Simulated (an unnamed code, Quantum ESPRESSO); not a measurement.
# blue phosphorene, 3×3 cell, one P replaced by O: simulated STM images, part 2 of 4

Aim: filled- and empty-state images of blue phosphorene, 3×3 cell, one P replaced by O in the Tersoff-Hamann picture.

Quantum ESPRESSO 7.5; plane-wave DFT, LDA, GBRV ultrasoft pseudopotentials; geometry and cross-check by the unnamed code with PAW datasets.

So far. Step 2 (Geometry from the unnamed code): The relaxation lowers the energy by 59 meV an atom.

**3. SCF with pw.x**

The faces differ, yet the run goes without a dipole correction: the window maps sit close to the surface, but its vacuum levels are no clean work functions.

Level of this step: plane-wave DFT, LDA, GBRV ultrasoft pseudopotentials (Quantum ESPRESSO 7.5).

File scf.in:

```
&control
  prefix = 'scf'
  outdir = './out'
  pseudo_dir = './pseudo'
  calculation = 'scf'
  tprnfor = .true.
/
&system
  ibrav = 0
  nat = 18
  ntyp = 2
  ecutwfc = 40
  ecutrho = 200
  occupations = 'smearing'
  smearing = 'gaussian'
  degauss = 0.01
  nspin = 2
  starting_magnetization(2) = 0.17
/
&electrons
  conv_thr = 1e-07
  mixing_beta = 0.4
  electron_maxstep = 120
  mixing_mode = 'local-TF'
/
ATOMIC_SPECIES
  P   30.9738  p_lda_v1.5.uspp.F.UPF
  O   15.9990  o_lda_v1.2.uspp.F.UPF
CELL_PARAMETERS angstrom
  9.83999999997756 0.00000000000000 0.00000000000000
  -4.91999999998878 8.52168997321944 0.00000000000000
  0.00000000000000 0.00000000000000 16.24000000000000
ATOMIC_POSITIONS crystal
  P   0.220445688849 0.112887644485 0.459545929820
  P   0.220445688849 0.440891377697 0.459545929820
  P   0.226653114512 0.779993223923 0.467083726453
  P   0.553340109411 0.106680218821 0.467083726453
  P   0.557033378769 0.445183356051 0.464268542629
  P   0.553340109411 0.779993223923 0.467083726453
  P   0.892441955636 0.112887644485 0.459545929820
  P   0.888149977282 0.445183356051 0.464268542629
  P   0.888149977282 0.776299954564 0.464268542629
  O   0.111111111111 0.222222222222 0.499259043511
  P   0.110606128453 0.547477268866 0.540017643276
  P   0.110606128453 0.896462192920 0.540017643276
  P   0.436871140414 0.222727204881 0.540017643276
  P   0.436871140414 0.547477268866 0.540017643276
  P   0.444444444444 0.888888888889 0.546140046852
  P   0.785856064467 0.222727204881 0.540017643276
  P   0.777777777778 0.555555555556 0.541800453280
  P   0.785856064467 0.896462192920 0.540017643276
K_POINTS automatic
  3 3 1 0 0 0
```

Run with:

```sh
OMP_NUM_THREADS=1 mpirun -n 4 pw.x -nk 1 -in scf.in > scf.out
```

Log:

```text
Program PWSCF v.7.5 starts
[citation notice left out]

     Parallel version (MPI & OpenMP), running on       4 processor cores
     Number of MPI processes:                 4
     Threads/MPI process:                     1

     MPI processes distributed on     1 nodes
[...]
Current dimensions of program PWSCF are:
     Max number of different atomic species (ntypx) = 10
     Max number of k-points (npk) =  40000
     Max angular momentum in pseudopotentials (lmaxx) =  4
     Message from routine setup:
     using ibrav=0 with symmetry is DISCOURAGED, use correct ibrav instead

     R & G space division:  proc/nbgrp/npool/nimage =       4
     Subspace diagonalization in iterative solution of the eigenvalue problem:
     a serial algorithm will be used

     Parallelization info
     --------------------
     sticks:   dense  smooth     PW     G-vecs:    dense   smooth      PW
     Min        1187     952    256               109715    78537   10930
     Max        1189     957    257               109721    78538   10937
     Sum        4753    3817   1027               438871   314151   43737

     Using Slab Decomposition

     bravais-lattice index     =            0
     lattice parameter (alat)  =      18.5949  a.u.
     unit-cell volume          =    9189.7449 (a.u.)^3
     number of atoms/cell      =           18
     number of atomic types    =            2
     number of electrons       =        91.00
     number of Kohn-Sham states=           55
     kinetic-energy cutoff     =      40.0000  Ry
     charge density cutoff     =     200.0000  Ry
     scf convergence threshold =      1.0E-07
     mixing beta               =       0.4000
     number of iterations used =            8  local-TF  mixing
     Exchange-correlation= SLA  PZ   NOGX NOGC
                           (   1   1   0   0   0   0   0)

     celldm(1)=  18.594905  celldm(2)=   0.000000  celldm(3)=   0.000000
     celldm(4)=   0.000000  celldm(5)=   0.000000  celldm(6)=   0.000000

     crystal axes: (cart. coord. in units of alat)
               a(1) = (   1.000000   0.000000   0.000000 )
               a(2) = (  -0.500000   0.866025   0.000000 )
               a(3) = (   0.000000   0.000000   1.650407 )

     reciprocal axes: (cart. coord. in units 2 pi/alat)
               b(1) = (  1.000000  0.577350 -0.000000 )
               b(2) = (  0.000000  1.154701  0.000000 )
               b(3) = (  0.000000 -0.000000  0.605911 )

     PseudoPot. # 1 for P  read from file:
     ./pseudo/p_lda_v1.5.uspp.F.UPF
     Pseudo is Ultrasoft + core correction, Zval =  5.0
     Generated by new atomic code, or converted to UPF format
     Using radial grid of  903 points,  6 beta functions with:
                l(1) =   0
                l(2) =   0
                l(3) =   1
                l(4) =   1
                l(5) =   2
                l(6) =   2
     Q(r) pseudized with  8 coefficients,  rinner =    1.300   1.300   1.300
                                                       1.300   1.300

     PseudoPot. # 2 for O  read from file:
     ./pseudo/o_lda_v1.2.uspp.F.UPF
     Pseudo is Ultrasoft + core correction, Zval =  6.0
     Generated by new atomic code, or converted to UPF format
     Using radial grid of  737 points,  5 beta functions with:
                l(1) =   0
                l(2) =   0
                l(3) =   1
                l(4) =   1
                l(5) =   2
     Q(r) pseudized with  8 coefficients,  rinner =    0.900   0.900   0.900
                                                       0.900   0.900

     atomic species   valence    mass     pseudopotential
     P                 5.00    30.97380     P ( 1.00)
     O                 6.00    15.99900     O ( 1.00)

     Starting magnetic structure
     atomic species   magnetization
     P               0.000
     O               0.170

      6 Sym. Ops. (no inversion) found ( 4 have fractional translation)

   Cartesian axes

     site n.     atom                  positions (alat units)
         1        P      tau(   1) = (   0.1640019   0.0977636   0.7584376  )
         2        P      tau(   2) = (   0.0000000   0.3818231   0.7584376  )
         3        P      tau(   3) = (  -0.1633435   0.6754939   0.7708780  )
         4        P      tau(   4) = (   0.5000000   0.0923878   0.7708780  )
         5        P      tau(   5) = (   0.3344417   0.3855401   0.7662318  )
         6        P      tau(   6) = (   0.1633435   0.6754939   0.7708780  )
         7        P      tau(   7) = (   0.8359981   0.0977636   0.7584376  )
         8        P      tau(   8) = (   0.6655583   0.3855401   0.7662318  )
         9        P      tau(   9) = (   0.5000000   0.6722955   0.7662318  )
        10        O      tau(  10) = (   0.0000000   0.1924501   0.8239804  )
        11        P      tau(  11) = (  -0.1631325   0.4741292   0.8912486  )
        12        P      tau(  12) = (  -0.3376250   0.7763590   0.8912486  )
        13        P      tau(  13) = (   0.3255075   0.1928874   0.8912486  )
        14        P      tau(  14) = (   0.1631325   0.4741292   0.8912486  )
        15        P      tau(  15) = (  -0.0000000   0.7698004   0.9013531  )
        16        P      tau(  16) = (   0.6744925   0.1928874   0.8912486  )
        17        P      tau(  17) = (   0.5000000   0.4811252   0.8941910  )
        18        P      tau(  18) = (   0.3376250   0.7763590   0.8912486  )

     number of k points=     3  Gaussian smearing, width (Ry)=  0.0100
                       cart. coord. in units 2pi/alat
        k(    1) = (   0.0000000   0.0000000   0.0000000), wk =   0.1111111
        k(    2) = (   0.0000000   0.3849002   0.0000000), wk =   0.6666667
        k(    3) = (   0.3333333   0.5773503   0.0000000), wk =   0.2222222

     Dense  grid:   438871 G-vectors     FFT dimensions: (  90,  90, 144)

     Smooth grid:   314151 G-vectors     FFT dimensions: (  75,  75, 125)

     Generating pointlists ...
     new r_m :   0.0827 (alat units)  1.5371 (a.u.) for type    1
     new r_m :   0.0827 (alat units)  1.5371 (a.u.) for type    2

     Initial potential from superposition of free atoms

     starting charge      90.9975, renormalised to      91.0000

     negative rho (up, down):  3.090E-04 2.967E-04
     Starting wfcs are   72 randomized atomic wfcs

     Self-consistent Calculation

[...]
estimated scf accuracy    <       0.00000311 Ry

     total magnetization       =    -0.00 Bohr mag/cell
     absolute magnetization    =     0.00 Bohr mag/cell

     iteration # 13     ecut=    40.00 Ry     beta= 0.40
[...]
negative rho (up, down):  6.953E-04 6.953E-04

[...]
total energy              =    -296.50694596 Ry
     estimated scf accuracy    <       0.00000150 Ry

     total magnetization       =    -0.00 Bohr mag/cell
     absolute magnetization    =     0.00 Bohr mag/cell

     iteration # 14     ecut=    40.00 Ry     beta= 0.40
[...]
negative rho (up, down):  7.207E-04 7.207E-04

     Magnetic moment per site  (integrated on atomic sphere of radius R)
     atom   1 (R=0.083)  charge=  1.7710  magn= -0.0001
     atom   2 (R=0.083)  charge=  1.7710  magn= -0.0001
     atom   3 (R=0.083)  charge=  1.8000  magn= -0.0000
     atom   4 (R=0.083)  charge=  1.8000  magn= -0.0000
     atom   5 (R=0.083)  charge=  1.8154  magn= -0.0000
     atom   6 (R=0.083)  charge=  1.8000  magn= -0.0000
     atom   7 (R=0.083)  charge=  1.7710  magn= -0.0001
     atom   8 (R=0.083)  charge=  1.8154  magn= -0.0000
     atom   9 (R=0.083)  charge=  1.8154  magn= -0.0000
     atom  10 (R=0.083)  charge=  5.2959  magn=  0.0000
     atom  11 (R=0.083)  charge=  1.8072  magn=  0.0000
     atom  12 (R=0.083)  charge=  1.8072  magn=  0.0000
     atom  13 (R=0.083)  charge=  1.8072  magn=  0.0000
     atom  14 (R=0.083)  charge=  1.8072  magn=  0.0000
     atom  15 (R=0.083)  charge=  1.8159  magn=  0.0000
     atom  16 (R=0.083)  charge=  1.8072  magn=  0.0000
     atom  17 (R=0.083)  charge=  1.8130  magn=  0.0000
     atom  18 (R=0.083)  charge=  1.8072  magn=  0.0000

[...]
End of self-consistent calculation

 ------ SPIN UP ------------

          k = 0.0000 0.0000 0.0000 ( 39331 PWs)   bands (ev):

   -22.4063 -17.0868 -15.7527 -15.7527 -15.6733 -15.5002 -15.5002 -14.1295
   -13.0283 -13.0283 -12.8446 -11.2636 -10.8314 -10.8314 -10.3354 -10.3188
   -10.3188  -9.7360  -8.9256  -8.9256  -7.9586  -7.5152  -7.5152  -7.3937
    -7.2870  -7.2870  -6.6254  -6.6254  -5.7619  -5.2500  -5.1719  -5.1719
    -5.0816  -4.9346  -4.9346  -4.9172  -4.0363  -3.7908  -3.7908  -3.7532
    -3.6200  -3.6200  -3.6071  -3.4859  -3.4859  -3.0712  -1.4312  -1.4312
    -1.3695  -1.3695  -1.2767  -1.0681  -1.0681  -0.3069   0.1501

          k = 0.0000 0.3849 0.0000 ( 39272 PWs)   bands (ev):

   -22.4061 -16.9619 -16.3815 -16.0065 -15.6159 -14.9159 -14.6996 -14.3351
   -13.9521 -12.7753 -12.1225 -12.0730 -11.4798 -11.3198 -10.1749  -9.9695
    -9.6650  -9.4823  -8.6843  -8.4661  -7.7481  -7.4646  -7.4495  -7.1334
    -7.0781  -6.8777  -6.5977  -6.5387  -6.1369  -6.0450  -5.9401  -5.8181
    -5.6372  -5.1331  -4.8722  -4.7878  -4.3861  -4.3342  -4.0577  -4.0320
    -3.8730  -3.6040  -3.4891  -3.3394  -3.3263  -2.4375  -1.3336  -0.8764
    -0.6845  -0.6370  -0.5571  -0.5286  -0.3606  -0.2915   0.1507

          k = 0.3333 0.5774 0.0000 ( 39273 PWs)   bands (ev):

   -22.4060 -16.7354 -16.7329 -16.1091 -15.1923 -15.1689 -14.4519 -14.2583
   -14.0219 -12.8752 -12.3956 -12.3457 -11.2710 -11.1108 -10.6615  -9.6997
    -9.5699  -9.3797  -8.6197  -8.1726  -7.4737  -7.3683  -7.1567  -6.9859
    -6.9414  -6.7912  -6.7736  -6.5003  -6.4726  -6.3914  -5.9933  -5.9106
    -5.9104  -5.3413  -4.9458  -4.9379  -4.7799  -4.5760  -4.5191  -3.8916
    -3.6827  -3.5914  -3.4433  -3.3998  -3.3894  -1.6920  -1.3939  -0.5791
    -0.1848  -0.0924   0.0200   0.0476   0.0866   0.0905   0.0960

 ------ SPIN DOWN ----------

          k = 0.0000 0.0000 0.0000 ( 39331 PWs)   bands (ev):

   -22.4062 -17.0868 -15.7528 -15.7528 -15.6733 -15.5003 -15.5003 -14.1296
   -13.0285 -13.0285 -12.8446 -11.2637 -10.8315 -10.8315 -10.3355 -10.3189
   -10.3189  -9.7361  -8.9257  -8.9257  -7.9586  -7.5153  -7.5153  -7.3937
    -7.2871  -7.2871  -6.6255  -6.6255  -5.7619  -5.2501  -5.1720  -5.1720
    -5.0817  -4.9347  -4.9347  -4.9173  -4.0364  -3.7909  -3.7909  -3.7533
    -3.6201  -3.6201  -3.6071  -3.4859  -3.4859  -3.0716  -1.4313  -1.4313
    -1.3696  -1.3696  -1.2768  -1.0682  -1.0682  -0.3069   0.1499

          k = 0.0000 0.3849 0.0000 ( 39272 PWs)   bands (ev):

   -22.4061 -16.9620 -16.3815 -16.0067 -15.6160 -14.9160 -14.6997 -14.3352
   -13.9522 -12.7755 -12.1226 -12.0732 -11.4799 -11.3199 -10.1750  -9.9695
    -9.6650  -9.4824  -8.6844  -8.4662  -7.7481  -7.4646  -7.4496  -7.1335
    -7.0781  -6.8778  -6.5978  -6.5388  -6.1370  -6.0450  -5.9402  -5.8182
    -5.6373  -5.1332  -4.8723  -4.7878  -4.3862  -4.3342  -4.0578  -4.0320
    -3.8730  -3.6040  -3.4891  -3.3394  -3.3264  -2.4379  -1.3338  -0.8765
    -0.6846  -0.6371  -0.5573  -0.5287  -0.3607  -0.2917   0.1506

          k = 0.3333 0.5774 0.0000 ( 39273 PWs)   bands (ev):

   -22.4060 -16.7355 -16.7330 -16.1092 -15.1925 -15.1689 -14.4520 -14.2585
   -14.0220 -12.8753 -12.3957 -12.3458 -11.2710 -11.1109 -10.6616  -9.6998
    -9.5699  -9.3797  -8.6198  -8.1727  -7.4737  -7.3683  -7.1568  -6.9860
    -6.9415  -6.7913  -6.7737  -6.5004  -6.4726  -6.3915  -5.9933  -5.9106
    -5.9105  -5.3413  -4.9458  -4.9380  -4.7800  -4.5761  -4.5192  -3.8916
    -3.6828  -3.5915  -3.4433  -3.3999  -3.3894  -1.6925  -1.3941  -0.5792
    -0.1849  -0.0896   0.0196   0.0865   0.0894   0.0959   0.1281

     the Fermi energy is    -2.4174 ev

!    total energy              =    -296.50694614 Ry
     estimated scf accuracy    <       0.00000006 Ry
     smearing contrib. (-TS)   =      -0.00367890 Ry
     internal energy E=F+TS    =    -296.50326724 Ry

     The total energy is F=E-TS. E is the sum of the following terms:
     one-electron contribution =   -1169.03818068 Ry
     hartree contribution      =     598.59869655 Ry
     xc contribution           =    -106.69377688 Ry
     ewald contribution        =     380.62999377 Ry

     total magnetization       =    -0.00 Bohr mag/cell
     absolute magnetization    =     0.00 Bohr mag/cell

     convergence has been achieved in  14 iterations

     negative rho (up, down):  7.207E-04 7.207E-04

     Forces acting on atoms (cartesian axes, Ry/au):

     atom    1 type  1   force =    -0.00491772    0.00283925    0.01095989
     atom    2 type  1   force =    -0.00000000   -0.00567850    0.01095989
     atom    3 type  1   force =     0.00087243    0.00050370    0.00877416
     atom    4 type  1   force =     0.00000000   -0.00100739    0.00877416
     atom    5 type  1   force =    -0.00014056   -0.00008115    0.00975682
     atom    6 type  1   force =    -0.00087243    0.00050370    0.00877416
     atom    7 type  1   force =     0.00491772    0.00283925    0.01095989
     atom    8 type  1   force =     0.00014056   -0.00008115    0.00975682
     atom    9 type  1   force =    -0.00000000    0.00016230    0.00975682
     atom   10 type  2   force =     0.00000000   -0.00000000   -0.00916889
     atom   11 type  1   force =    -0.00053484    0.00002633   -0.00972755
     atom   12 type  1   force =    -0.00024462   -0.00047635   -0.00972755
     atom   13 type  1   force =     0.00029022    0.00045002   -0.00972755
     atom   14 type  1   force =     0.00053484    0.00002633   -0.00972755
     atom   15 type  1   force =     0.00000000    0.00000000   -0.01078175
     atom   16 type  1   force =    -0.00029022    0.00045002   -0.00972755
     atom   17 type  1   force =     0.00000000    0.00000000   -0.01015668
     atom   18 type  1   force =     0.00024462   -0.00047635   -0.00972755

     Total force =     0.043008     Total SCF correction =     0.000322

[...]
=------------------------------------------------------------------------------=
   JOB DONE.
=------------------------------------------------------------------------------=
```

Numbers from this step:

| Property | Result |
| --- | --- |
| free energy | -4034.1825 eV |
| energy at zero smearing | -4034.1575 eV |
| Fermi energy | -2.417 eV |

By routine:

```tsv
routine	calls
PWSCF	1
electrons	1
c_bands	15
cegterg	90
h_psi	498
fftw	31754
vloc_psi	498
sum_band	15
calbec	612
h_psi:calbec	498
add_vuspsi	498
s_psi	498
newd	15
mix_rho	15
```

**4. Electrostatic potential**

The electrostatic potential (plot_num = 11) is written and averaged over planes.

File pot.in:

```
&inputpp
  prefix = 'scf'
  outdir = './out'
  filplot = 'pot.dat'
  plot_num = 11
/
```

Run with:

```sh
OMP_NUM_THREADS=1 mpirun -n 4 pp.x -in pot.in > pot.out
```

Log:

```text
[banner, memory and clock lines left out]
Program POST-PROC v.7.5 starts

          URL

     ./out/scf.save/

     IMPORTANT: XC functional enforced from input :
     Exchange-correlation= PZ
                           (   1   1   0   0   0   0   0)
     Any further DFT definition will be discarded
     Please, verify this is what you really want

     negative rho (up, down):  7.207E-04 7.207E-04

     Calling punch_plot, plot_num =  11
     Writing data to file  pot.dat
     Message from routine chdens:
     namelist plot not found or invalid, exiting
```

This step gave:

* slope of the potential above: 9.01e-4 eV/Å
* upper vacuum line continued to the top atoms, over the Fermi level: 5.444 eV
* slope of the potential below: 7.62e-4 eV/Å
* lower vacuum line continued to the bottom atoms, over the Fermi level: 5.456 eV

Electrostatic potential energy of an electron; zero at the Fermi level. The potential energy, planar mean by z:

```tsv
z (Å)	potential energy, planar mean (eV)
0	5.45
2	5.45
4	5.45
6	4.81
8	-10.5
10	4.06
12	5.44
14	5.45
16	5.45
```

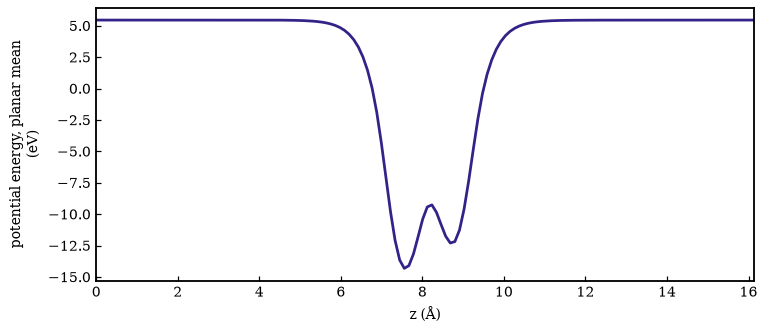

Potential energy, planar mean, plotted against z.

The vacuum is flat to 0.9 meV/Å, so its level is well defined. Inside the slab the curve depends on the local part of the pseudopotentials; only the vacuum level has a meaning of its own.

(Continued in part 3 of 4.)

[Logs are printed without paths, hosts, clocks, repeated set-up lines and the standing remarks that a program may print on its own settings, such as how far it seeks lower states.]

[Hosts, paths, dates, database ids (printed as entryN), source tags and the programs' standing remarks are cut or masked in the printed files.]

[Maps of the electrostatic potential energy from the unnamed code leave out the sawtooth potential of an applied field or a dipole correction, so their vacuum need not be flat; planar profiles and work functions include it.]
